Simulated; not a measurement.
**Simulated STM of O2 on hBN, other site**

Wanted: filled- and empty-state images of O2 on hBN, other site.

Calculated with an electronic-structure code; plane-wave DFT, PBE-D4, built-in PAW, in the first sound run; inputs show where later runs differ.

### Step 1. The structure

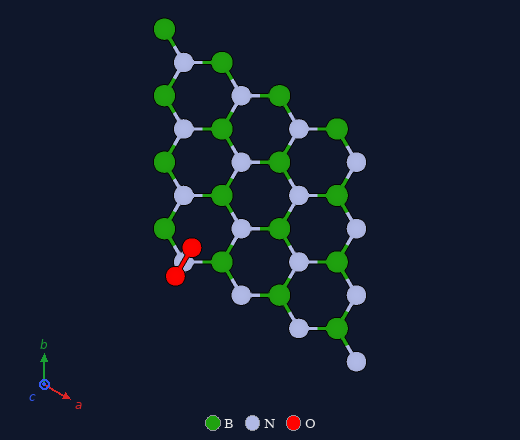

The starting structure, seen from above (boron green, nitrogen light blue, oxygen red).

The cell holds 34 atoms: 16 B, 16 N and 2 O. Its edges and angles: a = 10.048 Å, b = 10.048 Å, c = 20.100 Å, α = 90.0°, β = 90.0°, γ = 120.0°. Vacuum lies along c.

As a file:

```xyz
34
Lattice="10.0480 0.0000 0.0000 -5.0240 8.7018 0.0000 0.0000 0.0000 20.1000" Properties=species:S:1:pos:R:3
B     0.0000    1.4503    8.5000
B    -1.2560    3.6258    8.5000
B    -2.5120    5.8012    8.5000
B    -3.7680    7.9767    8.5000
N     1.2560    0.7252    8.5000
N     0.0000    2.9006    8.5000
N    -1.2560    5.0761    8.5000
N    -2.5120    7.2515    8.5000
B     2.5120    1.4503    8.5000
B     1.2560    3.6258    8.5000
B     0.0000    5.8012    8.5000
B    -1.2560    7.9767    8.5000
N     3.7680    0.7252    8.5000
N     2.5120    2.9006    8.5000
N     1.2560    5.0761    8.5000
N     0.0000    7.2515    8.5000
B     5.0240    1.4503    8.5000
B     3.7680    3.6258    8.5000
B     2.5120    5.8012    8.5000
B     1.2560    7.9767    8.5000
N     6.2800    0.7252    8.5000
N     5.0240    2.9006    8.5000
N     3.7680    5.0761    8.5000
N     2.5120    7.2515    8.5000
B     7.5360    1.4503    8.5000
B     6.2800    3.6258    8.5000
B     5.0240    5.8012    8.5000
B     3.7680    7.9767    8.5000
N     8.7920    0.7252    8.5000
N     7.5360    2.9006    8.5000
N     6.2800    5.0761    8.5000
N     5.0240    7.2515    8.5000
O     1.2560    1.3481   11.6000
O     1.2560    0.1022   11.6000
```

### Step 2. Relaxation

The structure is relaxed first, because levels and dipoles at a surface follow the positions of the outer atoms.

input.yaml reads:

```yaml
crystal:
  lattice:
    - [10.048, 0.0, 0.0]
    - [-5.024, 8.7018232572, 0.0]
    - [0.0, 0.0, 20.1]
  atoms:
    - { symbol: B, position: [0.08333333, 0.16666667, 0.4228855721] }
    - { symbol: B, position: [0.08333333, 0.41666667, 0.4228855721] }
    - { symbol: B, position: [0.08333333, 0.66666667, 0.4228855721] }
    - { symbol: B, position: [0.08333333, 0.91666667, 0.4228855721] }
    - { symbol: "N", position: [0.16666667, 0.08333333, 0.4228855721] }
    - { symbol: "N", position: [0.16666667, 0.33333333, 0.4228855721] }
    - { symbol: "N", position: [0.16666667, 0.58333333, 0.4228855721] }
    - { symbol: "N", position: [0.16666667, 0.83333333, 0.4228855721] }
    - { symbol: B, position: [0.33333333, 0.16666667, 0.4228855721] }
    - { symbol: B, position: [0.33333333, 0.41666667, 0.4228855721] }
    - { symbol: B, position: [0.33333333, 0.66666667, 0.4228855721] }
    - { symbol: B, position: [0.33333333, 0.91666667, 0.4228855721] }
    - { symbol: "N", position: [0.41666667, 0.08333333, 0.4228855721] }
    - { symbol: "N", position: [0.41666667, 0.33333333, 0.4228855721] }
    - { symbol: "N", position: [0.41666667, 0.58333333, 0.4228855721] }
    - { symbol: "N", position: [0.41666667, 0.83333333, 0.4228855721] }
    - { symbol: B, position: [0.58333333, 0.16666667, 0.4228855721] }
    - { symbol: B, position: [0.58333333, 0.41666667, 0.4228855721] }
    - { symbol: B, position: [0.58333333, 0.66666667, 0.4228855721] }
    - { symbol: B, position: [0.58333333, 0.91666667, 0.4228855721] }
    - { symbol: "N", position: [0.66666667, 0.08333333, 0.4228855721] }
    - { symbol: "N", position: [0.66666667, 0.33333333, 0.4228855721] }
    - { symbol: "N", position: [0.66666667, 0.58333333, 0.4228855721] }
    - { symbol: "N", position: [0.66666667, 0.83333333, 0.4228855721] }
    - { symbol: B, position: [0.83333333, 0.16666667, 0.4228855721] }
    - { symbol: B, position: [0.83333333, 0.41666667, 0.4228855721] }
    - { symbol: B, position: [0.83333333, 0.66666667, 0.4228855721] }
    - { symbol: B, position: [0.83333333, 0.91666667, 0.4228855721] }
    - { symbol: "N", position: [0.91666667, 0.08333333, 0.4228855721] }
    - { symbol: "N", position: [0.91666667, 0.33333333, 0.4228855721] }
    - { symbol: "N", position: [0.91666667, 0.58333333, 0.4228855721] }
    - { symbol: "N", position: [0.91666667, 0.83333333, 0.4228855721] }
    - { symbol: O, position: [0.2024624983, 0.1549249965, 0.5771144279], spin: 1.0 }
    - { symbol: O, position: [0.1308708351, 0.0117416701, 0.5771144279] }
magnetization:
  spin_polarized: true
kpoints:
  mp_grid: { grid: [4, 4, 1] }
hamiltonian:
  xc: pbe
  dispersion: d4
scf:
  occupations: { method: fermi_dirac, width: 0.05 }
  convergence: { dr2_threshold: 1.0e-08 }
efield:
  axis: 3
  dipole_correction: true
  ramp_position: 0.97
  ramp_width: 0.06
relax:
  f_tol: 0.015
  max_steps: 90
  constraints: [{ sites: [0] }]
output:
  write_potential: true
  write_density: true
  volumetric_format: npy
```

Command:

```
> dft run input.yaml --threads 4 --pin off --max-ram 6144MiB --backend cpu --events-out ev --progress --plain --runs-dir out
```

Numbers of over 12 decimals in the logs are rounded to 6 here.

What it wrote:

```text
Warning: crystal.symmetry: narrowed to the stabiliser of the relax constraints — unitary ops 2 → 1; lowered at sites 0, 8 (the operations that carried what is held of a site onto what its image site leaves free; the constrained walk keeps no symmetry that its constraints do not admit)
Engine: dft, aarch64-unknown-linux-gnu
Pseudopotentials: kind: paw
Pseudopotential: B, paw, valence charge 3, recommended cutoff 420 eV (normal), B.paw
Pseudopotential: N, paw, valence charge 5, recommended cutoff 420 eV (normal), N.paw
Pseudopotential: O, paw, valence charge 6, recommended cutoff 420 eV (normal), O.paw
Functional definition: PBE
  parameter kappa = 0.804
  parameter beta = 0.066725
  exchange = pbe_x(kappa = kappa, mu = beta*pi^2/3)
  correlation = pbe_c(beta = beta)
Crystal: 34 atoms, lattice volume = 1757.462 Å³
Basis set: ecut = 420 eV, 34447 PW (Γ), exchange–correlation on 144×144×270 points (8 copies of the dense FFT grid, shifted against one another)
Bands: 105, of which v1, the nominal top of the filled ones, is band 70 counted from 1 (69 counted from 0)
Symmetry: 1 space group operations
k-points: 10 of 16 (time reversal used)
Non-local potential: B, projectors of the file, l = 0: 2, l = 1: 2, l = 2: 1
Non-local potential: N, projectors of the file, l = 0: 2, l = 1: 2, l = 2: 1
Non-local potential: O, projectors of the file, l = 0: 2, l = 1: 2, l = 2: 1
PAW form: soft (Blöchl's): semilocal exchange-correlation on the pseudo side does not see the compensation charge
PAW one-centre angular grid: B, 110 points (default); XC on 64 Gauss nodes
PAW one-centre angular grid: N, 110 points (default); XC on 64 Gauss nodes
PAW one-centre angular grid: O, 110 points (default); XC on 64 Gauss nodes
Starting moments: Σ|m| = 1 μB on 1 of 34 sites
Initial wavefunctions: pseudopotential atomic-orbital guess
Functional: x = pbe(κ = 0.804, μ = 0.219515), c = pbe(β = 0.066725)
SCF iter   1: F=—  HF=-9840.986411 eV  |F-HF|=—  |Δ(HF+E_count)|=         —  Δρ=3.59e-2 (↑3.59e-2 ↓3.46e-2)  dr2=8.38e1  dr2_m=1.23e0  M=1.998 μB ∫|m|=2.010 μB  β_m=1.00  ethr=3.10e-3  p=0.000 e·Å  D=1.04e-8 V/Å  ΔV_dip=-0.00 eV  dr2_dipole=1.98e-4  V_vac-E_F(+/−)=6.76/6.76 eV  ⟨swp⟩=8.2  Hψ=11473  notcnv=0  defer=81
efield: sawtooth ramp at fractional position 0.9700 (set: `efield.ramp_position`, or a place that a band, a saddle search or an elastic batch's reference lends), width 0.0600; the density the first Hamiltonian is built on has a dipole p = 0.000 e·Å; the dipole correction subtracts the counter field D = 1.04e-8 V/Å, which shifts the + side's vacuum level by -0.00 eV against the − side's; the planar-averaged density in the ramp window peaks in size at 1.7e-7 e/Å³
preconditioner: auto → Resta (q_TF=auto, 1.790 Å⁻¹)  ε∞=1.4  [insulator: Δε(μ)=0.715 eV  Ē_g=13.733 eV  σ=0.050 eV  W_gap=1.00  n_scr=172 (ndim 8)  ℏωp=9.1 eV  f_vac=0.749  D(μ)=0.04/eV (n_scr^D=0)  ε∞_Penn≈1.4  vacuum switching on, ρ_ref=1.4e-2 e/Å³]
spin=Collinear: Resta preconditioning applied to the charge; magnetization (m = ρ↑ − ρ↓) channel mixes plain (no charge-response kernel on spin).
SCF iter   2: F=—  HF=-9817.597376 eV  |F-HF|=—  |Δ(HF+E_count)|=    2.34e1  Δρ=1.58e-2 (↑1.56e-2 ↓1.58e-2)  dr2=1.61e1  dr2_m=8.39e-2  M=2.000 μB ∫|m|=2.041 μB  β_m=0.30  ethr=3.10e-3  p=0.009 e·Å  D=9.55e-4 V/Å  ΔV_dip=-0.02 eV  dr2_dipole=1.87e-5  V_vac-E_F(+/−)=6.47/6.49 eV  ⟨swp⟩=3.7  Hψ=5257  notcnv=0  defer=554  κ⁻¹=1.0e0(r=1)
SCF iter   3: F=—  HF=-9812.693829 eV  |F-HF|=—  |Δ(HF+E_count)|=    4.90e0  Δρ=8.63e-3 (↑8.63e-3 ↓8.35e-3)  dr2=3.10e0  dr2_m=1.56e-2  M=2.000 μB ∫|m|=2.047 μB  β_m=1.00  ethr=3.10e-3  p=0.011 e·Å  D=1.14e-3 V/Å  ΔV_dip=-0.02 eV  dr2_dipole=9.92e-7  V_vac-E_F(+/−)=6.09/6.11 eV  ⟨swp⟩=2.6  Hψ=3928  notcnv=0  defer=564  κ⁻¹=4.5e-2(r=2)
SCF iter   4: F=—  HF=-9811.908725 eV  |F-HF|=—  |Δ(HF+E_count)|=   7.85e-1  Δρ=5.02e-3 (↑3.69e-3 ↓5.02e-3)  dr2=7.06e-1  dr2_m=4.45e-2  M=2.000 μB ∫|m|=2.060 μB  β_m=0.30  ethr=2.21e-3  p=0.007 e·Å  D=7.01e-4 V/Å  ΔV_dip=-0.01 eV  dr2_dipole=3.14e-6  V_vac-E_F(+/−)=5.67/5.68 eV  ⟨swp⟩=2.9  Hψ=3506  notcnv=0  defer=552  κ⁻¹=4.1e-2(r=3)
SCF iter   5: F=—  HF=-9811.835798 eV  |F-HF|=—  |Δ(HF+E_count)|=   7.29e-2  Δρ=1.37e-3 (↑1.14e-3 ↓1.37e-3)  dr2=4.03e-2  dr2_m=6.40e-3  M=2.000 μB ∫|m|=2.051 μB  β_m=1.00  ethr=5.04e-4  p=0.002 e·Å  D=2.51e-4 V/Å  ΔV_dip=-0.01 eV  dr2_dipole=3.62e-6  V_vac-E_F(+/−)=5.45/5.45 eV  ⟨swp⟩=2.8  Hψ=3700  notcnv=0  defer=552  κ⁻¹=7.0e-5(r=4)
SCF iter   6: F=—  HF=-9811.865094 eV  |F-HF|=—  |Δ(HF+E_count)|=   2.93e-2  Δρ=7.27e-4 (↑4.69e-4 ↓7.27e-4)  dr2=2.06e-2  dr2_m=6.36e-4  M=2.000 μB ∫|m|=2.050 μB  β_m=1.00  ethr=2.88e-5  p=-0.006 e·Å  D=-6.64e-4 V/Å  ΔV_dip=0.01 eV  dr2_dipole=4.30e-7  V_vac-E_F(+/−)=5.41/5.40 eV  ⟨swp⟩=2.0  Hψ=3259  notcnv=0  defer=558  κ⁻¹=8.5e-6(r=5)
SCF iter   7: F=—  HF=-9811.872951 eV  |F-HF|=—  |Δ(HF+E_count)|=   7.86e-3  Δρ=2.97e-4 (↑2.45e-4 ↓2.97e-4)  dr2=2.19e-4  dr2_m=1.12e-3  M=2.000 μB ∫|m|=2.051 μB  β_m=0.30  ethr=1.47e-5  p=-0.005 e·Å  D=-4.77e-4 V/Å  ΔV_dip=0.01 eV  dr2_dipole=2.02e-8  V_vac-E_F(+/−)=5.41/5.40 eV  ⟨swp⟩=2.0  Hψ=2915  notcnv=0  defer=558  κ⁻¹=9.5e-7(r=6)
SCF iter   8: F=—  HF=-9811.879104 eV  |F-HF|=—  |Δ(HF+E_count)|=   6.15e-3  Δρ=2.70e-4 (↑1.81e-4 ↓2.70e-4)  dr2=1.83e-4  dr2_m=8.16e-4  M=2.000 μB ∫|m|=2.051 μB  β_m=0.30  ethr=1.56e-7  p=-0.004 e·Å  D=-4.46e-4 V/Å  ΔV_dip=0.01 eV  dr2_dipole=3.34e-12  V_vac-E_F(+/−)=5.40/5.39 eV  ⟨swp⟩=2.5  Hψ=2866  notcnv=0  defer=558  κ⁻¹=1.3e-7(r=7)
SCF iter   9: F=—  HF=-9811.882217 eV  |F-HF|=—  |Δ(HF+E_count)|=   3.11e-3  Δρ=2.14e-4 (↑1.52e-4 ↓2.14e-4)  dr2=1.04e-4  dr2_m=5.33e-4  M=2.000 μB ∫|m|=2.052 μB  β_m=0.30  ethr=1.30e-7  p=-0.004 e·Å  D=-4.39e-4 V/Å  ΔV_dip=0.01 eV  dr2_dipole=2.59e-10  V_vac-E_F(+/−)=5.40/5.39 eV  ⟨swp⟩=2.0  Hψ=2602  notcnv=0  defer=558  κ⁻¹=3.7e-8(r=8)
SCF iter  10: F=—  HF=-9811.883830 eV  |F-HF|=—  |Δ(HF+E_count)|=   1.61e-3  Δρ=1.89e-4 (↑1.18e-4 ↓1.89e-4)  dr2=1.39e-4  dr2_m=3.75e-4  M=2.000 μB ∫|m|=2.052 μB  β_m=0.30  ethr=7.40e-8  p=-0.004 e·Å  D=-4.35e-4 V/Å  ΔV_dip=0.01 eV  dr2_dipole=6.55e-10  V_vac-E_F(+/−)=5.40/5.39 eV  ⟨swp⟩=2.0  Hψ=2598  notcnv=0  defer=558  κ⁻¹=3.8e-9(r=8)
SCF iter  11: F=—  HF=-9811.885004 eV  |F-HF|=—  |Δ(HF+E_count)|=   1.17e-3  Δρ=3.25e-4 (↑6.39e-5 ↓3.25e-4)  dr2=1.98e-3  dr2_m=5.05e-4  M=2.000 μB ∫|m|=2.052 μB  β_m=0.30  ethr=7.40e-8  p=-0.005 e·Å  D=-4.67e-4 V/Å  ΔV_dip=0.01 eV  dr2_dipole=2.56e-8  V_vac-E_F(+/−)=5.40/5.39 eV  ⟨swp⟩=3.0  Hψ=2981  notcnv=0  defer=558  κ⁻¹=2.0e-8(r=8)
[...]
NSCF: frozen V_eff on 10 k-points
the band table was solved once a step of the walk had ended and its energy, with any forces and stress, was formed, with the checks that follow a solve (15090 applications of the Hamiltonian). They found nothing against the state; the energy, forces and stress were not computed again (output.eigenvalues in the input reference)
WARN: The output density's exchange-correlation potential varies sharply where the density is thin. Do not read a vacuum level from v_tot or v_xc, or from such a field of the output density. On a cell that repeats whose density bears no net charge and no dipole along the vacuum's axis use v_es (v_loc + v_h of the components); under efield.dipole_correction with no amplitude use v_es + v_field, which holds any externa [...]
SCF converged after 9 iterations
Stability not checked: this state was not tested for a lower state beside it, because the mixer in use, unlike msr1, does not test its closes by its own steps (another_mixer; see scf.mixing.algorithm and scf.lower_state_search)
Magnetization: 2.0000 μB (71.0000 up, 69.0000 down)
Absolute magnetization: 2.0507 μB (∫|ρ↑−ρ↓|, with the PAW one-centre terms)
Spin contamination: 0.0046 ħ² per cell (⟨S²⟩ above its minimum at these occupations)
Per-site moments (μB) at R_I (Å): [(5.22575558744268e-6, 0.598205), (-7.572800953290552e-6, 0.598257), (-1.2385406297493395e-5, 0.598228), (-0.000137688, 0.598174), (0.000309924, 0.598174), (6.225954406105982e-5, 0.598205), (4.709414990769123e-5, 0.598247), (0.00188043, 0.598217), (5.0420550318779145e-6, 0.598203), (-6.820062984923328e-6, 0.598231), (5.538580837658547e-6, 0.598247), (1.0445868912697526e-6, 0.598234), [...]
Free energy (F): -9811.918949 eV
Harris-Foulkes:  -9811.918949 eV  (|F-HF|=4.42e-10)
Internal energy: -9811.918945 eV  (E = F + TS)
E sigma→0 (E₀):  -9811.918947 eV
Entropy (-TS):   -0.000004 eV (-0.000 meV/atom)
Fermi energy:    -3.419452 eV
Dipole field:    D = -0.000678 V/Å  (p = -0.006583 e·Å, saw-weighted, corrected)
Work function:   Φ+ = 5.2751 eV   Φ− = 5.2614 eV
Levels:          The Fermi level and band energies are counted from a zero that moves with the ramp; work functions are not
--- Per-component energies (eV) ---
  E_band       = -1591.166497
  E_kinetic    = 3265.368597
  E_local      = -56215.057539  (includes V_loc(G=0)·N_el)
  E_nonlocal   = 1021.197749
  E_hartree    = 26389.896646
  E_xc         = -1615.083753
  E_vxc        = -2007.849268  (∫ρ·V_xc dr)
  E_paw        = -3622.986721  (= ΣΔE_a)
  E_vpaw       = -434.505418  (= ΣTr[D̂ρ^β])
  E_aug_tail   = 0.006309  (compensation charges beyond the density's cutoff)
  E_efield     = 0.000002  (sawtooth field / dipole correction)
  E_vefield    = -0.120148  (∫n·V_field dr)
  E_ewald      = 20967.886999
  E_disp       = -3.147235  (pairwise vdW)
  E_smearing   = -0.000004  (= −TS)
  E_closure    = 0.000000  (closes the sum)
  Σ components = -9811.918949   (vs F -9811.918949, Δ=0.00e0)
--- Forces (eV/Å), atoms counted from 1 ---
  atom   1  B     -0.00033795     0.00028311     0.00051217
  atom   2  B     -0.00003427     0.00007003     0.00039085
  atom   3  B     -0.00009897    -0.00006459     0.00009068
  atom   4  B      0.00000886    -0.00030052    -0.00113727
  atom   5  N     -0.00005969    -0.00028504     0.00089238
  atom   6  N      0.00009635    -0.00014733    -0.00064363
  atom   7  N     -0.00001497    -0.00006088    -0.00019851
  atom   8  N     -0.00005738     0.00020319     0.00067137
  atom   9  B      0.00034077     0.00017037    -0.00048568
  atom  10  B     -0.00002904     0.00000434    -0.00026102
  atom  11  B      0.00003291     0.00001431     0.00000852
  atom  12  B     -0.00001775    -0.00005241    -0.00022058
  atom  13  N     -0.00010796     0.00004653     0.00022031
  atom  14  N     -0.00002614    -0.00008239     0.00008254
  atom  15  N     -0.00000008     0.00002354     0.00006941
  atom  16  N     -0.00001787     0.00001922    -0.00009971
  atom  17  B      0.00000898     0.00006641     0.00027880
  atom  18  B     -0.00001293    -0.00001265     0.00051103
  atom  19  B      0.00001715    -0.00002922     0.00008247
  atom  20  B     -0.00000466    -0.00004738     0.00044352
  atom  21  N      0.00001529     0.00003305    -0.00025195
  atom  22  N     -0.00003793    -0.00004222    -0.00030951
  atom  23  N     -0.00002344    -0.00001886    -0.00023996
  atom  24  N     -0.00000890     0.00002125     0.00000045
  atom  25  B     -0.00005747    -0.00004575     0.00003194
  atom  26  B      0.00008709    -0.00000356     0.00022810
  atom  27  B      0.00005397     0.00001149    -0.00003036
  atom  28  B      0.00001535     0.00002987    -0.00039905
  atom  29  N      0.00004552    -0.00003745    -0.00047472
  atom  30  N     -0.00004909     0.00002932    -0.00023319
  atom  31  N      0.00001550     0.00002453    -0.00010845
  atom  32  N      0.00007247     0.00009314     0.00071920
  atom  33  O      0.00015953    -0.00151751    -0.00007620
  atom  34  O      0.00002481     0.00162761     0.00005635
  max |Σ_I F_I| component: 1.20e-4 eV/Å
--- Band table (eV; the first three rows and the last of 20) ---
  k-point 0 ↑: bands = [... 66 lower, -5.0057, -4.9660, -4.8775, -4.8641, -4.8404, 0.7227, 0.8051, 0.8063, ... 31 higher]
  k-point 1 ↑: bands = [... 66 lower, -4.9974, -4.9098, -4.8965, -4.4431, -4.4349, 0.8440, 0.9297, 0.9350, ... 31 higher]
  k-point 2 ↑: bands = [... 66 lower, -4.9863, -4.9808, -4.9550, -4.1728, -4.1680, 0.7804, 0.7821, 1.1662, ... 31 higher]
  k-point 9 ↓: bands = [... 66 lower, -4.9859, -4.1735, -4.1724, -2.7470, -2.7411, 0.7809, 0.7837, 1.2032, ... 31 higher]
--- Relaxed structure (14 steps of the walk, 14 accepted, 0 SCFs on fresh bases) ---
  F+E_penalty+E_count = -9811.91894858 eV   max|allowed force component| = 1.628e-3 eV/Å
  atoms:
    - { symbol: B, position: [0.083333, 0.166667, 0.422886] }
    - { symbol: B, position: [0.083313, 0.416660, 0.423412] }
    - { symbol: B, position: [0.083307, 0.666668, 0.423242] }
    - { symbol: B, position: [0.083305, 0.916663, 0.422573] }
    - { symbol: N, position: [0.166628, 0.083307, 0.422305] }
    - { symbol: N, position: [0.166640, 0.333319, 0.423219] }
    - { symbol: N, position: [0.166638, 0.583334, 0.423427] }
    - { symbol: N, position: [0.166642, 0.833344, 0.422879] }
    - { symbol: B, position: [0.333282, 0.166667, 0.422880] }
    - { symbol: B, position: [0.333302, 0.416654, 0.423288] }
    - { symbol: B, position: [0.333304, 0.666661, 0.423435] }
    - { symbol: B, position: [0.333305, 0.916666, 0.423168] }
    - { symbol: N, position: [0.416619, 0.083330, 0.423233] }
    - { symbol: N, position: [0.416628, 0.333319, 0.423207] }
    - { symbol: N, position: [0.416639, 0.583330, 0.423443] }
    - { symbol: N, position: [0.416638, 0.833337, 0.423427] }
    - { symbol: B, position: [0.583303, 0.166670, 0.423458] }
    - { symbol: B, position: [0.583296, 0.416660, 0.423404] }
    - { symbol: B, position: [0.583306, 0.666661, 0.423435] }
    - { symbol: B, position: [0.583308, 0.916667, 0.423484] }
    - { symbol: N, position: [0.666642, 0.083335, 0.423540] }
    - { symbol: N, position: [0.666638, 0.333332, 0.423482] }
    - { symbol: N, position: [0.666644, 0.583334, 0.423425] }
    - { symbol: N, position: [0.666648, 0.833337, 0.423430] }
    - { symbol: B, position: [0.833316, 0.166670, 0.423467] }
    - { symbol: B, position: [0.833309, 0.416669, 0.423474] }
    - { symbol: B, position: [0.833310, 0.666668, 0.423243] }
    - { symbol: B, position: [0.833310, 0.916666, 0.423178] }
    - { symbol: N, position: [0.916659, 0.083330, 0.423248] }
    - { symbol: N, position: [0.916643, 0.333332, 0.423489] }
    - { symbol: N, position: [0.916647, 0.583345, 0.423337] }
    - { symbol: N, position: [0.916650, 0.833344, 0.422886] }
    - { symbol: O, position: [0.164751, 0.076660, 0.586289] }
    - { symbol: O, position: [0.094388, -0.062838, 0.581070] }
```

Elapsed: 20 min, on 4 threads of Arm Neoverse V2, shared host; peak memory 5 GiB; 77 min of CPU time.

[end of part 1 of 4]

[Logs are printed without paths, hosts, clocks, repeated set-up lines and the standing remarks that a program may print on its own settings, such as how far it seeks lower states.]

[Hosts, paths, dates, database ids (printed as entryN), source tags and the programs' standing remarks are cut or masked in the printed files.]
